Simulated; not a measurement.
# Molecular dynamics of AlPH$_{5}$ClO (part 1 of 3)

System: AlPH$_{5}$ClO.
Method: RKS PBE0/def2-SVP.

It belongs to a series of runs on one base structure; here: dynamics from the highest image of the converged band. Figures and captions count atoms from 1; the log counts them from 0 in places.

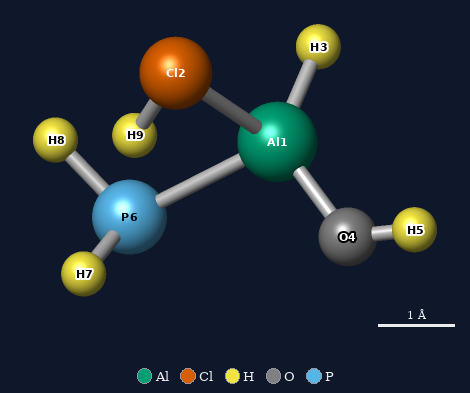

**Figure 1.** The input geometry (ball-and-stick view, seen at a tilt; atoms are numbered from 1 in the order of the input). Sticks mark near contacts. Bond lengths as drawn: Al–Cl 2.46 Å, Al–H 1.58 Å, Al–O 1.71 Å, Al–P 2.40 Å, Cl–H 1.45 Å, H–O 0.96 Å and H–P 1.42 Å.

Results in brief:

| quantity | value |
| --- | --- |
| outcome | finished |
| mean temperature over the second half | 230 K |
| trajectory | 200 steps, 100 fs |
| ensemble | nve |
| temperature in the input | 300.0 K |
| time step | 0.5 fs |
| potential energy (last step) | −30514.8403 eV |
| mean-field energy (last step) | −30514.8403 eV |
| largest force (length of the vector) (last step) | 1.609 eV/Å |
| hardware | 2 threads of Arm Neoverse V1, 24 GiB of memory available, shared host |
| wall time | 6.7 min (CPU time 13 min) |
| peak memory | 0.19 GiB |

Remarks:

So short a trajectory is not equilibrated.

Input file:
```yaml
crystal:
  periodic: [false, false, false]
  atoms:
    - { symbol: Al, position_ang: [-0.160532, 0.370884, 0.022087] }
    - { symbol: Cl, position_ang: [-0.296435, -0.275057, 2.38826] }
    - { symbol: H, position_ang: [1.298431, -0.033286, -0.422944] }
    - { symbol: O, position_ang: [-1.61831, -0.133093, -0.708868] }
    - { symbol: H, position_ang: [-1.758285, -0.97593, -1.14303] }
    - { symbol: P, position_ang: [-0.447432, 2.664268, 0.65105] }
    - { symbol: H, position_ang: [-1.612988, 2.727628, 1.464215] }
    - { symbol: H, position_ang: [0.50378, 2.93262, 1.675138] }
    - { symbol: H, position_ang: [-0.421628, 1.094967, 1.926492] }
basis:
  gaussian: { orbitals: def2-SVP }
hamiltonian:
  xc: pbe0
md:
  timestep: 0.5
  n_steps: 200
  ensemble: nve
  temperature: 300.0
  initial_velocities: maxwell_boltzmann
  seed: 4274
```

Launched with:
```bash
dft run input.yaml --threads 2 --pin off --max-ram 3072MiB --backend cpu --events-out ev --progress --plain --runs-dir out
```

The program's output:
```
Engine: dft, aarch64-unknown-linux-gnu
Functional definition: PBE0
  parameter a = 0.25
  parameter kappa = 0.804
  parameter beta = 0.06672455060314922
  exchange = (1 - a)*pbe_x(kappa = kappa, mu = beta*pi^2/3) + a*exact_x
  correlation = pbe_c(beta = beta)
929 factors; integrals over basis functions are off by at most 3.2e-4 eV
mean field evaluation 1: about -30510.0854 eV, gradient 5.1e1 eV
mean field evaluation 2: about -30496.4391 eV, gradient 9.6e1 eV
mean field evaluation 4: about -30514.8402 eV, gradient 1.7e0 eV
mean field evaluation 8: about -30514.8485 eV, gradient 1.3e-1 eV
mean field evaluation 16: about -30514.8486 eV, gradient 2.2e-5 eV
mean field -30514.84856669 eV, -1121.4000011188 hartree, gradient 2.2e-5 eV, S^2 0.000000; 0 other end points of the search recorded, 0 dependent functions left out
the calculation of the forces begins
reference -30514.84859449 eV, -1121.4000021403 hartree; 29, 29 occupied and 64, 64 virtual orbitals, 929 factors
md step     0: t =     0.00 fs  T =   300.0 K  F+E_penalty+E_count = -30514.84856669 eV  E_kin = 0.271446 eV  conserved = -30514.57712070 eV  (25 SCF iters)
these checks for a lower state are left out or cut short: starts, cluster_reference, orbital_swaps, neighbouring_geometries, increment
929 factors; integrals over basis functions are off by at most 3.2e-4 eV
mean field -30514.84652024 eV, -1121.3999259129 hartree, gradient 6.7e-6 eV, S^2 0.000000; 0 other end points of the search recorded, 0 dependent functions left out
the calculation of the forces begins
reference -30514.84654805 eV, -1121.3999269351 hartree; 29, 29 occupied and 64, 64 virtual orbitals, 929 factors
md step     1: t =     0.50 fs  T =   297.7 K  F+E_penalty+E_count = -30514.84652024 eV  E_kin = 0.269383 eV  conserved = -30514.57713772 eV  (26 SCF iters)
[... from here on the SCF iterations and repeated set-up lines of each step are left out, up to the last step ...]
md step     2: t =     1.00 fs  T =   291.0 K  F+E_penalty+E_count = -30514.84042057 eV  E_kin = 0.263290 eV  conserved = -30514.57713057 eV  (26 SCF iters)
md step     3: t =     1.50 fs  T =   280.1 K  F+E_penalty+E_count = -30514.83050918 eV  E_kin = 0.253410 eV  conserved = -30514.57709886 eV  (25 SCF iters)
md step     4: t =     2.00 fs  T =   265.7 K  F+E_penalty+E_count = -30514.81742103 eV  E_kin = 0.240377 eV  conserved = -30514.57704394 eV  (25 SCF iters)
md step     5: t =     2.50 fs  T =   248.9 K  F+E_penalty+E_count = -30514.80215189 eV  E_kin = 0.225182 eV  conserved = -30514.57696957 eV  (25 SCF iters)
md step     6: t =     3.00 fs  T =   231.1 K  F+E_penalty+E_count = -30514.78598693 eV  E_kin = 0.209104 eV  conserved = -30514.57688279 eV  (25 SCF iters)
md step     7: t =     3.50 fs  T =   213.9 K  F+E_penalty+E_count = -30514.77038030 eV  E_kin = 0.193586 eV  conserved = -30514.57679477 eV  (26 SCF iters)
md step     8: t =     4.00 fs  T =   199.0 K  F+E_penalty+E_count = -30514.75677374 eV  E_kin = 0.180053 eV  conserved = -30514.57672076 eV  (26 SCF iters)
md step     9: t =     4.50 fs  T =   187.5 K  F+E_penalty+E_count = -30514.74636037 eV  E_kin = 0.169683 eV  conserved = -30514.57667717 eV  (26 SCF iters)
md step    10: t =     5.00 fs  T =   180.3 K  F+E_penalty+E_count = -30514.73983933 eV  E_kin = 0.163164 eV  conserved = -30514.57667548 eV  (22 SCF iters)
md step    11: t =     5.50 fs  T =   177.4 K  F+E_penalty+E_count = -30514.73724278 eV  E_kin = 0.160525 eV  conserved = -30514.57671779 eV  (22 SCF iters)
md step    12: t =     6.00 fs  T =   178.1 K  F+E_penalty+E_count = -30514.73790969 eV  E_kin = 0.161116 eV  conserved = -30514.57679409 eV  (26 SCF iters)
md step    13: t =     6.50 fs  T =   181.0 K  F+E_penalty+E_count = -30514.74063820 eV  E_kin = 0.163752 eV  conserved = -30514.57688572 eV  (26 SCF iters)
md step    14: t =     7.00 fs  T =   184.6 K  F+E_penalty+E_count = -30514.74397253 eV  E_kin = 0.167001 eV  conserved = -30514.57697109 eV  (26 SCF iters)
md step    15: t =     7.50 fs  T =   187.3 K  F+E_penalty+E_count = -30514.74653310 eV  E_kin = 0.169500 eV  conserved = -30514.57703269 eV  (26 SCF iters)
md step    16: t =     8.00 fs  T =   188.1 K  F+E_penalty+E_count = -30514.74728818 eV  E_kin = 0.170227 eV  conserved = -30514.57706140 eV  (27 SCF iters)
md step    17: t =     8.50 fs  T =   186.4 K  F+E_penalty+E_count = -30514.74570128 eV  E_kin = 0.168644 eV  conserved = -30514.57705738 eV  (27 SCF iters)
md step    18: t =     9.00 fs  T =   182.0 K  F+E_penalty+E_count = -30514.74173848 eV  E_kin = 0.164710 eV  conserved = -30514.57702801 eV  (28 SCF iters)
md step    19: t =     9.50 fs  T =   175.5 K  F+E_penalty+E_count = -30514.73576289 eV  E_kin = 0.158778 eV  conserved = -30514.57698470 eV  (27 SCF iters)
md step    20: t =    10.00 fs  T =   167.4 K  F+E_penalty+E_count = -30514.72836661 eV  E_kin = 0.151428 eV  conserved = -30514.57693875 eV  (28 SCF iters)
md step    21: t =    10.50 fs  T =   158.4 K  F+E_penalty+E_count = -30514.72019789 eV  E_kin = 0.143299 eV  conserved = -30514.57689852 eV  (27 SCF iters)
md step    22: t =    11.00 fs  T =   149.2 K  F+E_penalty+E_count = -30514.71183063 eV  E_kin = 0.134962 eV  conserved = -30514.57686844 eV  (26 SCF iters)
md step    23: t =    11.50 fs  T =   140.2 K  F+E_penalty+E_count = -30514.70370071 eV  E_kin = 0.126853 eV  conserved = -30514.57684756 eV  (26 SCF iters)
md step    24: t =    12.00 fs  T =   131.8 K  F+E_penalty+E_count = -30514.69611500 eV  E_kin = 0.119283 eV  conserved = -30514.57683222 eV  (26 SCF iters)
md step    25: t =    12.50 fs  T =   124.3 K  F+E_penalty+E_count = -30514.68930716 eV  E_kin = 0.112489 eV  conserved = -30514.57681769 eV  (26 SCF iters)
md step    26: t =    13.00 fs  T =   117.9 K  F+E_penalty+E_count = -30514.68350940 eV  E_kin = 0.106710 eV  conserved = -30514.57679971 eV  (23 SCF iters)
md step    27: t =    13.50 fs  T =   113.0 K  F+E_penalty+E_count = -30514.67901111 eV  E_kin = 0.102234 eV  conserved = -30514.57677685 eV  (22 SCF iters)
md step    28: t =    14.00 fs  T =   109.9 K  F+E_penalty+E_count = -30514.67618129 eV  E_kin = 0.099431 eV  conserved = -30514.57674992 eV  (23 SCF iters)
md step    29: t =    14.50 fs  T =   109.1 K  F+E_penalty+E_count = -30514.67545247 eV  E_kin = 0.098730 eV  conserved = -30514.57672202 eV  (23 SCF iters)
md step    30: t =    15.00 fs  T =   111.2 K  F+E_penalty+E_count = -30514.67726989 eV  E_kin = 0.100572 eV  conserved = -30514.57669774 eV  (23 SCF iters)
md step    31: t =    15.50 fs  T =   116.4 K  F+E_penalty+E_count = -30514.68201787 eV  E_kin = 0.105335 eV  conserved = -30514.57668241 eV  (22 SCF iters)
md step    32: t =    16.00 fs  T =   125.2 K  F+E_penalty+E_count = -30514.68993695 eV  E_kin = 0.113256 eV  conserved = -30514.57668116 eV  (23 SCF iters)
md step    33: t =    16.50 fs  T =   137.4 K  F+E_penalty+E_count = -30514.70104493 eV  E_kin = 0.124346 eV  conserved = -30514.57669846 eV  (23 SCF iters)
md step    34: t =    17.00 fs  T =   152.9 K  F+E_penalty+E_count = -30514.71507125 eV  E_kin = 0.138334 eV  conserved = -30514.57673754 eV  (27 SCF iters)
md step    35: t =    17.50 fs  T =   170.9 K  F+E_penalty+E_count = -30514.73141152 eV  E_kin = 0.154611 eV  conserved = -30514.57680006 eV  (26 SCF iters)
md step    36: t =    18.00 fs  T =   190.3 K  F+E_penalty+E_count = -30514.74910756 eV  E_kin = 0.172222 eV  conserved = -30514.57688606 eV  (25 SCF iters)
md step    37: t =    18.50 fs  T =   209.8 K  F+E_penalty+E_count = -30514.76685947 eV  E_kin = 0.189867 eV  conserved = -30514.57699272 eV  (25 SCF iters)
md step    38: t =    19.00 fs  T =   227.6 K  F+E_penalty+E_count = -30514.78308348 eV  E_kin = 0.205971 eV  conserved = -30514.57711251 eV  (25 SCF iters)
md step    39: t =    19.50 fs  T =   241.8 K  F+E_penalty+E_count = -30514.79603711 eV  E_kin = 0.218804 eV  conserved = -30514.57723298 eV  (25 SCF iters)
md step    40: t =    20.00 fs  T =   250.5 K  F+E_penalty+E_count = -30514.80402786 eV  E_kin = 0.226693 eV  conserved = -30514.57733492 eV  (26 SCF iters)
md step    41: t =    20.50 fs  T =   252.3 K  F+E_penalty+E_count = -30514.80571865 eV  E_kin = 0.228326 eV  conserved = -30514.57739311 eV  (25 SCF iters)
md step    42: t =    21.00 fs  T =   246.6 K  F+E_penalty+E_count = -30514.80051224 eV  E_kin = 0.223132 eV  conserved = -30514.57738053 eV  (25 SCF iters)
md step    43: t =    21.50 fs  T =   233.9 K  F+E_penalty+E_count = -30514.78894446 eV  E_kin = 0.211667 eV  conserved = -30514.57727773 eV  (25 SCF iters)
md step    44: t =    22.00 fs  T =   216.5 K  F+E_penalty+E_count = -30514.77294156 eV  E_kin = 0.195855 eV  conserved = -30514.57708618 eV  (25 SCF iters)
md step    45: t =    22.50 fs  T =   197.7 K  F+E_penalty+E_count = -30514.75574245 eV  E_kin = 0.178901 eV  conserved = -30514.57684119 eV  (26 SCF iters)
md step    46: t =    23.00 fs  T =   182.0 K  F+E_penalty+E_count = -30514.74131791 eV  E_kin = 0.164707 eV  conserved = -30514.57661081 eV  (26 SCF iters)
md step    47: t =    23.50 fs  T =   173.3 K  F+E_penalty+E_count = -30514.73331859 eV  E_kin = 0.156845 eV  conserved = -30514.57647388 eV  (22 SCF iters)
md step    48: t =    24.00 fs  T =   174.0 K  F+E_penalty+E_count = -30514.73388753 eV  E_kin = 0.157404 eV  conserved = -30514.57648327 eV  (22 SCF iters)
md step    49: t =    24.50 fs  T =   183.7 K  F+E_penalty+E_count = -30514.74287743 eV  E_kin = 0.166241 eV  conserved = -30514.57663662 eV  (22 SCF iters)
md step    50: t =    25.00 fs  T =   200.1 K  F+E_penalty+E_count = -30514.75789124 eV  E_kin = 0.181014 eV  conserved = -30514.57687711 eV  (26 SCF iters)
md step    51: t =    25.50 fs  T =   218.8 K  F+E_penalty+E_count = -30514.77513186 eV  E_kin = 0.198008 eV  conserved = -30514.57712404 eV  (26 SCF iters)
md step    52: t =    26.00 fs  T =   235.7 K  F+E_penalty+E_count = -30514.79062012 eV  E_kin = 0.213309 eV  conserved = -30514.57731070 eV  (25 SCF iters)
md step    53: t =    26.50 fs  T =   247.4 K  F+E_penalty+E_count = -30514.80122980 eV  E_kin = 0.223825 eV  conserved = -30514.57740484 eV  (25 SCF iters)
md step    54: t =    27.00 fs  T =   251.8 K  F+E_penalty+E_count = -30514.80521819 eV  E_kin = 0.227809 eV  conserved = -30514.57740879 eV  (25 SCF iters)
md step    55: t =    27.50 fs  T =   248.6 K  F+E_penalty+E_count = -30514.80224562 eV  E_kin = 0.224902 eV  conserved = -30514.57734369 eV  (26 SCF iters)
md step    56: t =    28.00 fs  T =   238.6 K  F+E_penalty+E_count = -30514.79308546 eV  E_kin = 0.215849 eV  conserved = -30514.57723603 eV  (25 SCF iters)
md step    57: t =    28.50 fs  T =   223.4 K  F+E_penalty+E_count = -30514.77923501 eV  E_kin = 0.202126 eV  conserved = -30514.57710869 eV  (25 SCF iters)
md step    58: t =    29.00 fs  T =   205.1 K  F+E_penalty+E_count = -30514.76256256 eV  E_kin = 0.185584 eV  conserved = -30514.57697879 eV  (25 SCF iters)
md step    59: t =    29.50 fs  T =   185.9 K  F+E_penalty+E_count = -30514.74503082 eV  E_kin = 0.168172 eV  conserved = -30514.57685880 eV  (26 SCF iters)
md step    60: t =    30.00 fs  T =   167.7 K  F+E_penalty+E_count = -30514.72848770 eV  E_kin = 0.151730 eV  conserved = -30514.57675783 eV  (26 SCF iters)
md step    61: t =    30.50 fs  T =   152.3 K  F+E_penalty+E_count = -30514.71450735 eV  E_kin = 0.137824 eV  conserved = -30514.57668286 eV  (26 SCF iters)
md step    62: t =    31.00 fs  T =   141.1 K  F+E_penalty+E_count = -30514.70427399 eV  E_kin = 0.127637 eV  conserved = -30514.57663713 eV  (26 SCF iters)
md step    63: t =    31.50 fs  T =   134.7 K  F+E_penalty+E_count = -30514.69851877 eV  E_kin = 0.121898 eV  conserved = -30514.57662068 eV  (22 SCF iters)
md step    64: t =    32.00 fs  T =   133.6 K  F+E_penalty+E_count = -30514.69751168 eV  E_kin = 0.120881 eV  conserved = -30514.57663067 eV  (22 SCF iters)
md step    65: t =    32.50 fs  T =   137.5 K  F+E_penalty+E_count = -30514.70110217 eV  E_kin = 0.124439 eV  conserved = -30514.57666298 eV  (22 SCF iters)
md step    66: t =    33.00 fs  T =   146.0 K  F+E_penalty+E_count = -30514.70878434 eV  E_kin = 0.132070 eV  conserved = -30514.57671435 eV  (27 SCF iters)
md step    67: t =    33.50 fs  T =   158.0 K  F+E_penalty+E_count = -30514.71975310 eV  E_kin = 0.142968 eV  conserved = -30514.57678485 eV  (26 SCF iters)
md step    68: t =    34.00 fs  T =   172.5 K  F+E_penalty+E_count = -30514.73291896 eV  E_kin = 0.156042 eV  conserved = -30514.57687725 eV  (26 SCF iters)
md step    69: t =    34.50 fs  T =   187.8 K  F+E_penalty+E_count = -30514.74687801 eV  E_kin = 0.169882 eV  conserved = -30514.57699646 eV  (26 SCF iters)
md step    70: t =    35.00 fs  T =   201.9 K  F+E_penalty+E_count = -30514.75986442 eV  E_kin = 0.182721 eV  conserved = -30514.57714346 eV  (26 SCF iters)
md step    71: t =    35.50 fs  T =   212.7 K  F+E_penalty+E_count = -30514.76976793 eV  E_kin = 0.192460 eV  conserved = -30514.57730760 eV  (26 SCF iters)
md step    72: t =    36.00 fs  T =   217.6 K  F+E_penalty+E_count = -30514.77433054 eV  E_kin = 0.196872 eV  conserved = -30514.57745843 eV  (26 SCF iters)
md step    73: t =    36.50 fs  T =   214.5 K  F+E_penalty+E_count = -30514.77163139 eV  E_kin = 0.194087 eV  conserved = -30514.57754426 eV  (26 SCF iters)
md step    74: t =    37.00 fs  T =   202.7 K  F+E_penalty+E_count = -30514.76086928 eV  E_kin = 0.183366 eV  conserved = -30514.57750314 eV  (26 SCF iters)
md step    75: t =    37.50 fs  T =   183.4 K  F+E_penalty+E_count = -30514.74324867 eV  E_kin = 0.165954 eV  conserved = -30514.57729431 eV  (26 SCF iters)
md step    76: t =    38.00 fs  T =   160.9 K  F+E_penalty+E_count = -30514.72249659 eV  E_kin = 0.145556 eV  conserved = -30514.57694083 eV  (25 SCF iters)
md step    77: t =    38.50 fs  T =   141.3 K  F+E_penalty+E_count = -30514.70440210 eV  E_kin = 0.127848 eV  conserved = -30514.57655383 eV  (25 SCF iters)
md step    78: t =    39.00 fs  T =   131.3 K  F+E_penalty+E_count = -30514.69507177 eV  E_kin = 0.118771 eV  conserved = -30514.57630080 eV  (26 SCF iters)
md step    79: t =    39.50 fs  T =   134.9 K  F+E_penalty+E_count = -30514.69841779 eV  E_kin = 0.122104 eV  conserved = -30514.57631397 eV  (22 SCF iters)
md step    80: t =    40.00 fs  T =   152.1 K  F+E_penalty+E_count = -30514.71421725 eV  E_kin = 0.137616 eV  conserved = -30514.57660128 eV  (26 SCF iters)
md step    81: t =    40.50 fs  T =   177.9 K  F+E_penalty+E_count = -30514.73801229 eV  E_kin = 0.160975 eV  conserved = -30514.57703727 eV  (26 SCF iters)
md step    82: t =    41.00 fs  T =   205.0 K  F+E_penalty+E_count = -30514.76297238 eV  E_kin = 0.185528 eV  conserved = -30514.57744419 eV  (26 SCF iters)
md step    83: t =    41.50 fs  T =   226.4 K  F+E_penalty+E_count = -30514.78256702 eV  E_kin = 0.204877 eV  conserved = -30514.57769026 eV  (24 SCF iters)
md step    84: t =    42.00 fs  T =   237.5 K  F+E_penalty+E_count = -30514.79261434 eV  E_kin = 0.214879 eV  conserved = -30514.57773540 eV  (25 SCF iters)
md step    85: t =    42.50 fs  T =   236.9 K  F+E_penalty+E_count = -30514.79199107 eV  E_kin = 0.214376 eV  conserved = -30514.57761529 eV  (25 SCF iters)
```
